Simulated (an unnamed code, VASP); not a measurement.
# Ge (Ge(110)) in two plane-wave programs, part 2 of 2

Aim: how closely do two programs agree when they are given the same cell, functional and k mesh?

VASP 6.6.1 and the unnamed code.

So far: The starting structure; VASP: band structure, PBE.

## (3) the unnamed code: band structure, PBE

Level of this step: the unnamed code beside VASP: Kohn-Sham DFT, plane waves, PBE (unnamed code).

The unnamed code runs on its default PAW (the set named soft_2) files.

The same cell, functional, mesh and smearing now go to the unnamed code, which takes its cutoff from its data sets.

input.yaml

```yaml
crystal:
  lattice:
    - [4.216229333, 0.0, 0.0]
    - [0.0, 5.9626487047, 0.0]
    - [0.0, 0.0, 32.1604852768]
  atoms:
    - { symbol: Ge, position: [0.75, 0.3925401888, 0.7466269892] }
    - { symbol: Ge, position: [0.25, 0.6074598112, 0.7466269892] }
    - { symbol: Ge, position: [0.25, 0.8822692302, 0.6885354716] }
    - { symbol: Ge, position: [0.75, 0.1177307698, 0.6885354716] }
    - { symbol: Ge, position: [0.75, 0.3791443428, 0.6263051184] }
    - { symbol: Ge, position: [0.25, 0.6208556572, 0.6263051184] }
    - { symbol: Ge, position: [0.25, 0.8776658311, 0.5629562552] }
    - { symbol: Ge, position: [0.75, 0.1223341689, 0.5629562552] }
    - { symbol: Ge, position: [0.75, 0.3786345883, 0.5] }
    - { symbol: Ge, position: [0.25, 0.6213654117, 0.5] }
    - { symbol: Ge, position: [0.25, 0.8776658311, 0.4370437448] }
    - { symbol: Ge, position: [0.75, 0.1223341689, 0.4370437448] }
    - { symbol: Ge, position: [0.75, 0.3791443428, 0.3736948816] }
    - { symbol: Ge, position: [0.25, 0.6208556572, 0.3736948816] }
    - { symbol: Ge, position: [0.25, 0.8822692302, 0.3114645284] }
    - { symbol: Ge, position: [0.75, 0.1177307698, 0.3114645284] }
    - { symbol: Ge, position: [0.75, 0.3925401888, 0.2533730108] }
    - { symbol: Ge, position: [0.25, 0.6074598112, 0.2533730108] }
hamiltonian:
  xc: pbe
  pseudopotentials: { kind: paw }
kpoints:
  mp_grid: { grid: [6, 4, 1] }
  band_path:
    path:
      - [0.0, 0.0, 0.0]
      - [0.07692, 0.0, 0.0]
      - [0.15385, 0.0, 0.0]
      - [0.26923, 0.0, 0.0]
      - [0.34615, 0.0, 0.0]
      - [0.42308, 0.0, 0.0]
      - [0.5, 0.0, 0.0]
      - [0.5, 0.07692, 0.0]
      - [0.5, 0.19231, 0.0]
      - [0.5, 0.26923, 0.0]
      - [0.5, 0.34615, 0.0]
      - [0.5, 0.46154, 0.0]
      - [0.5, 0.5, 0.0]
      - [0.42308, 0.5, 0.0]
      - [0.30769, 0.5, 0.0]
      - [0.23077, 0.5, 0.0]
      - [0.11538, 0.5, 0.0]
      - [0.03846, 0.5, 0.0]
      - [0.0, 0.5, 0.0]
      - [0.0, 0.38462, 0.0]
      - [0.0, 0.30769, 0.0]
      - [0.0, 0.23077, 0.0]
      - [0.0, 0.11538, 0.0]
      - [0.0, 0.03846, 0.0]
      - [0.03846, 0.03846, 0.0]
      - [0.11538, 0.11538, 0.0]
      - [0.19231, 0.19231, 0.0]
      - [0.30769, 0.30769, 0.0]
      - [0.38462, 0.38462, 0.0]
      - [0.5, 0.5, 0.0]
    npoints: 1
scf:
  occupations: { method: gaussian, width: 0.03 }
  n_extra_bands: 15
efield:
  axis: 3
  dipole_correction: true
  ramp_width: 0.04
output:
  forces: true
  eigenvalues: true
```

Started as:

```
dft run input.yaml --threads 4 --pin off --max-ram 18432MiB --backend cpu --events-out ev --progress --plain --runs-dir out
```

Numbers of over 12 decimals in the logs are rounded to 6 here.

The program printed:

```text
scf.n_extra_bands = 15 over 126 filled bands (N_el = 252.0): the run solves 141 bands
Engine: dft, aarch64-unknown-linux-gnu
Pseudopotentials: kind: paw
Pseudopotential: Ge, paw, valence charge 14, recommended cutoff 420 eV (normal), Ge.paw
Functional definition: PBE
  parameter kappa = 0.804
  parameter beta = 0.066725
  exchange = pbe_x(kappa = kappa, mu = beta*pi^2/3)
  correlation = pbe_c(beta = beta)
Crystal: 18 atoms, lattice volume = 808.511 Å³
Basis set: ecut = 420 eV, 15735 PW (Γ), exchange–correlation on 60×80×432 points (8 copies of the dense FFT grid, shifted against one another)
Bands: 141, of which v1, the nominal top of the filled ones, is band 126 counted from 1 (125 counted from 0)
Symmetry: 4 space group operations
k-points: 12 of 24
Non-local potential: Ge, projectors of the file, l = 0: 2, l = 1: 2, l = 2: 3, l = 3: 1
PAW form: soft (Blöchl's): semilocal exchange-correlation on the pseudo side does not see the compensation charge
PAW one-centre angular grid: Ge, 590 points (default); XC on 64 Gauss nodes
Initial density: superposition of atomic densities (neutral atoms: chi_scale 0, normalization atom), corrected by the library's trained network
Initial wavefunctions: pseudopotential atomic-orbital guess
Functional: x = pbe(κ = 0.804, μ = 0.219515), c = pbe(β = 0.066725)
SCF iter   1: F=—  HF=-77305.762150 eV  |F-HF|=—  |Δ(HF+E_count)|=         —  Δρ=2.10e-3  dr2=5.51e-2  ethr=1.77e-3  p=0.000 e·Å  D=1.28e-13 V/Å  ΔV_dip=-0.00 eV  dr2_dipole=4.86e-6  V_vac-E_F(+/−)=4.48/4.48 eV  ⟨swp⟩=6.2  Hψ=5940  notcnv=0  defer=23
efield: sawtooth ramp at fractional position 0.9800 (placed from the atoms, in the widest stretch of the axis that holds none; the zero of the levels goes with the place), width 0.0400; the density the first Hamiltonian is built on has a dipole p = 0.000 e·Å; the dipole correction subtracts the counter field D = 1.28e-13 V/Å, which shifts the + side's vacuum level by -0.00 eV against the − side's; the planar-averaged density in the ramp window peaks in size at 4.5e-5 e/Å³
preconditioner: auto → LDOS  [insulator: Δε(μ)=0.038 eV  Ē_g=20.940 eV  σ=0.030 eV  W_gap=0.52  n_scr=164 (ndim 8)  ℏωp=20.7 eV  f_vac=0.435  D(μ)=13.23/eV (n_scr^D=60)  ε∞_Penn≈2.0  β→1.0]
SCF iter   2: F=—  HF=-77305.753334 eV  |F-HF|=—  |Δ(HF+E_count)|=   8.82e-3  Δρ=8.68e-4  dr2=1.81e-2  ethr=2.19e-5  p=-0.000 e·Å  D=-7.20e-6 V/Å  ΔV_dip=0.00 eV  dr2_dipole=4.12e-6  V_vac-E_F(+/−)=4.55/4.55 eV  ⟨swp⟩=2.0  Hψ=2926  notcnv=0  defer=93
SCF iter   3: F=—  HF=-77305.751832 eV  |F-HF|=—  |Δ(HF+E_count)|=   1.50e-3  Δρ=3.61e-4  dr2=3.66e-3  ethr=7.17e-6  p=-0.000 e·Å  D=-2.44e-6 V/Å  ΔV_dip=0.00 eV  dr2_dipole=3.13e-7  V_vac-E_F(+/−)=4.57/4.57 eV  ⟨swp⟩=2.2  Hψ=2497  notcnv=0  defer=93
SCF iter   4: F=—  HF=-77305.751558 eV  |F-HF|=—  |Δ(HF+E_count)|=   2.74e-4  Δρ=1.83e-4  dr2=1.38e-3  ethr=1.45e-6  p=-0.000 e·Å  D=-6.23e-7 V/Å  ΔV_dip=0.00 eV  dr2_dipole=1.46e-8  V_vac-E_F(+/−)=4.58/4.58 eV  ⟨swp⟩=2.8  Hψ=3214  notcnv=0  defer=93
SCF iter   5: F=—  HF=-77305.751382 eV  |F-HF|=—  |Δ(HF+E_count)|=   1.76e-4  Δρ=6.66e-5  dr2=4.20e-4  ethr=5.48e-7  p=-0.000 e·Å  D=-4.40e-8 V/Å  ΔV_dip=0.00 eV  dr2_dipole=9.33e-12  V_vac-E_F(+/−)=4.59/4.59 eV  ⟨swp⟩=2.9  Hψ=3132  notcnv=0  defer=93
SCF iter   6: F=—  HF=-77305.751347 eV  |F-HF|=—  |Δ(HF+E_count)|=   3.48e-5  Δρ=3.05e-5  dr2=5.07e-5  ethr=1.67e-7  p=0.000 e·Å  D=4.66e-7 V/Å  ΔV_dip=-0.00 eV  dr2_dipole=1.11e-8  V_vac-E_F(+/−)=4.60/4.60 eV  ⟨swp⟩=2.0  Hψ=1850  notcnv=0  defer=93
SCF iter   7: F=—  HF=-77305.751154 eV  |F-HF|=—  |Δ(HF+E_count)|=   1.94e-4  Δρ=1.87e-5  dr2=7.17e-6  ethr=2.01e-8  p=0.000 e·Å  D=3.15e-7 V/Å  ΔV_dip=-0.00 eV  dr2_dipole=3.32e-9  V_vac-E_F(+/−)=4.60/4.60 eV  ⟨swp⟩=3.0  Hψ=3109  notcnv=0  defer=93
SCF iter   8: F=—  HF=-77305.751155 eV  |F-HF|=—  |Δ(HF+E_count)|=   8.42e-7  Δρ=6.21e-6  dr2=1.02e-6  ethr=2.84e-9  p=0.000 e·Å  D=1.41e-7 V/Å  ΔV_dip=-0.00 eV  dr2_dipole=3.14e-10  V_vac-E_F(+/−)=4.60/4.60 eV  ⟨swp⟩=2.0  Hψ=3050  notcnv=0  defer=93
SCF iter   9: F=—  HF=-77305.751155 eV  |F-HF|=—  |Δ(HF+E_count)|=   3.66e-7  Δρ=2.65e-6  dr2=1.58e-7  ethr=4.04e-10  p=0.000 e·Å  D=5.25e-8 V/Å  ΔV_dip=-0.00 eV  dr2_dipole=1.95e-11  V_vac-E_F(+/−)=4.60/4.60 eV  ⟨swp⟩=2.3  Hψ=2421  notcnv=0  defer=93
SCF iter  10: F=-77305.751155 eV  HF=-77305.751155 eV  |F-HF|=8.80e-9  |Δ(HF+E_count)|=   6.68e-8  Δρ=1.05e-6  dr2=2.99e-8  ethr=3.97e-11  p=0.000 e·Å  D=1.93e-8 V/Å  ΔV_dip=-0.00 eV  dr2_dipole=9.27e-13  V_vac-E_F(+/−)=4.60/4.60 eV  ⟨swp⟩=10.3  Hψ=6378  notcnv=0
SCF 1 converged in 10 iterations: F = -77305.751155 eV  dr2 = 2.99e-8
  greatest PAW one-centre occupation: 0.998 electrons in one spin orbital (limit 2), on the Ge atom at site 17 (counted from 0), in its partial waves of l = 2
NSCF: frozen V_eff on 30 k-points
efield: sawtooth ramp at fractional position 0.9800 (kept from the solve that this one continues, or follows in the run), width 0.0400; the density the first Hamiltonian is built on has a dipole p = 0.000 e·Å; the dipole correction subtracts the counter field D = 1.93e-8 V/Å, which shifts the + side's vacuum level by -0.00 eV against the − side's; the planar-averaged density in the ramp window peaks in size at 2.0e-5 e/Å³
SCF converged after 10 iterations
Free energy (F): -77305.751155 eV
Harris-Foulkes:  -77305.751155 eV  (|F-HF|=8.80e-9)
Internal energy: -77305.745286 eV  (E = F + TS)
E sigma→0 (E₀):  -77305.748220 eV
Entropy (-TS):   -0.005869 eV (-0.326 meV/atom)
Fermi energy:    2.003947 eV
Dipole field:    D = -0.000001 V/Å  (p = -0.000003 e·Å, saw-weighted, corrected)
Work function:   Φ+ = 4.6042 eV   Φ− = 4.6042 eV
Levels:          The Fermi level and band energies are counted from a zero that moves with the ramp; work functions are not
--- Per-component energies (eV) ---
  E_band       = -4285.259861
  E_kinetic    = 1980.339204
  E_local      = -285504.572113  (includes V_loc(G=0)·N_el)
  E_nonlocal   = 7512.091423
  E_hartree    = 139234.558886
  E_xc         = -1347.510126
  E_vxc        = -1144.819060  (∫ρ·V_xc dr)
  E_paw        = -36338.274820  (= ΣΔE_a)
  E_vpaw       = -5597.425399  (= ΣTr[D̂ρ^β])
  E_aug_tail   = 0.005262  (compensation charges beyond the density's cutoff)
  E_efield     = 0.000000  (sawtooth field / dipole correction)
  E_vefield    = 0.000000  (∫n·V_field dr)
  E_ewald      = 97157.616997
  E_smearing   = -0.005869  (= −TS)
  E_closure    = -0.000000  (closes the sum)
  Σ components = -77305.751155   (vs F -77305.751155, Δ=0.00e0)
--- Forces (eV/Å), atoms counted from 1 ---
  atom   1  Ge     0.00000000     0.00928160    -0.03849496
  atom   2  Ge     0.00000000    -0.00928160    -0.03849496
  atom   3  Ge     0.00000000     0.00355141    -0.01344770
  atom   4  Ge     0.00000000    -0.00355141    -0.01344770
  atom   5  Ge     0.00000000    -0.01337028    -0.01365375
  atom   6  Ge     0.00000000     0.01337028    -0.01365375
  atom   7  Ge     0.00000000    -0.01161943    -0.01068739
  atom   8  Ge     0.00000000     0.01161943    -0.01068739
  atom   9  Ge     0.00000000    -0.01469713    -0.00000004
  atom  10  Ge     0.00000000     0.01469713    -0.00000004
  atom  11  Ge     0.00000000    -0.01161967     0.01068738
  atom  12  Ge     0.00000000     0.01161967     0.01068738
  atom  13  Ge     0.00000000    -0.01337039     0.01365374
  atom  14  Ge     0.00000000     0.01337039     0.01365374
  atom  15  Ge     0.00000000     0.00355133     0.01344775
  atom  16  Ge     0.00000000    -0.00355133     0.01344775
  atom  17  Ge     0.00000000     0.00928172     0.03849499
  atom  18  Ge     0.00000000    -0.00928172     0.03849499
  max |Σ_I F_I| component: 9.50e-8 eV/Å
--- Band table (eV; the first three rows and the last of 12) ---
  k-point 0: bands = [... 122 lower, 1.3576, 1.6103, 1.8007, 2.1460, 2.2201, 2.5812, 2.6666, 2.7729, ... 11 higher]
  k-point 1: bands = [... 122 lower, 1.1254, 1.1259, 1.5583, 1.6619, 2.1338, 2.2606, 2.6421, 2.7051, ... 11 higher]
  k-point 2: bands = [... 122 lower, 0.6203, 0.6348, 1.1699, 1.4281, 1.5348, 1.8891, 2.3920, 2.5156, ... 11 higher]
  k-point 11: bands = [... 122 lower, 0.5564, 0.5564, 1.5043, 1.5043, 2.0869, 2.0869, 3.1904, 3.1904, ... 11 higher]
```

The job ended after 2 min (4 threads of Arm Neoverse V1, shared host; peak memory 3.6 GiB; 8 min of CPU time).

In the SCF lines HF is the Harris–Foulkes energy and dr2 the Hartree energy of the density residual, in eV; the loop may stop once dr2 is under the threshold and the program's other checks hold. Hψ counts applications of the Hamiltonian.

## (4) Comparison

Known differences besides the PAW data sets themselves: the data sets hold 252 valence electrons in the unnamed code (default PAW (the set named soft_2) files) and 72 in VASP; the cutoff is 420 eV in the unnamed code and 320 eV in VASP (PREC = Normal, projectors in real space); VASP leaves aspherical gradient terms in its spheres out (LASPH is not set), the unnamed code keeps them. Total energies have different zeros and are not compared.

Compared:

```tsv
quantity	unnamed code	VASP	difference
work function, lower of the two faces (eV)	4.60	4.60	0.00
work function, higher of the two faces (eV)	4.60	4.60	0.00
```

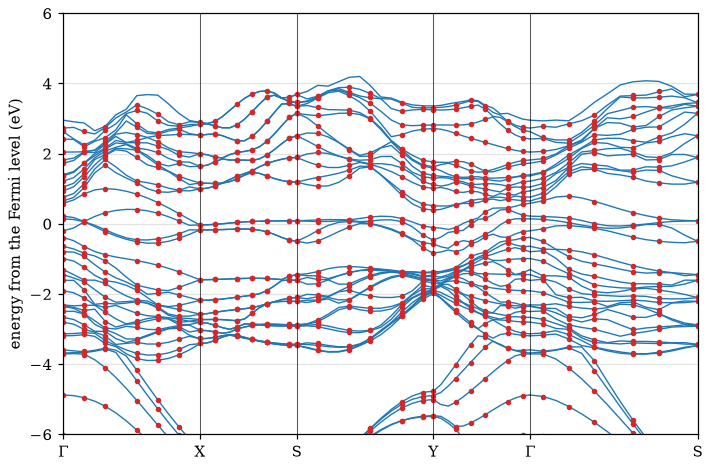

Bands from VASP (lines) and levels from the unnamed code (dots). Dots without a line are higher empty bands that the VASP plot leaves out.

At this near-relaxed geometry the largest component of a force difference is 42 meV/Å. Levels from 3 eV below to 2 eV above the Fermi level differ by 5 meV r.m.s. and 23 meV at most; each VASP level is matched to the nearest of the unnamed code, which flatters the figure a little.

## (5) Looking for the cause

The difference is large enough to ask for its cause, so further runs change the set-up of one program at a time, as the table lists.

```tsv
run	r.m.s. force difference (meV/Å)
as above	14
The unnamed code's larger PAW set (cutoff 560 eV)	14
norm-conserving potentials (cutoff 1061 eV)	14
```

Wall times of the further runs, in the table's order: the unnamed code 3.9 min and the unnamed code 8.4 min, on 4 threads of Arm Neoverse V1, shared host.

## (6) What came out

| Item | Value |
| --- | --- |
| r.m.s. force difference (band structure, PBE) | 14 meV/Å |

What this shows: The r.m.s. force difference is 14 meV/Å (band structure, PBE), beyond the 12 meV/Å picked in this series as the mark of a large difference. For band structure, PBE: no further run halves the r.m.s. force difference; only the unnamed code's side was varied, and the unnamed code's runs with other potentials lie closer to each other than to VASP, which for this quantity points to VASP's side; this was not tested here. Differences of this kind measure data sets and numerical settings, not the functional's error against experiment.

[Lines on the potential files, build, host, timing and source positions are cut from VASP's logs without a mark.]

[Logs are printed without paths, hosts, clocks, repeated set-up lines and the standing remarks that a program may print on its own settings, such as how far it seeks lower states.]

[Hosts, paths, dates, database ids (printed as entryN), source tags and the programs' standing remarks are cut or masked in the printed files.]
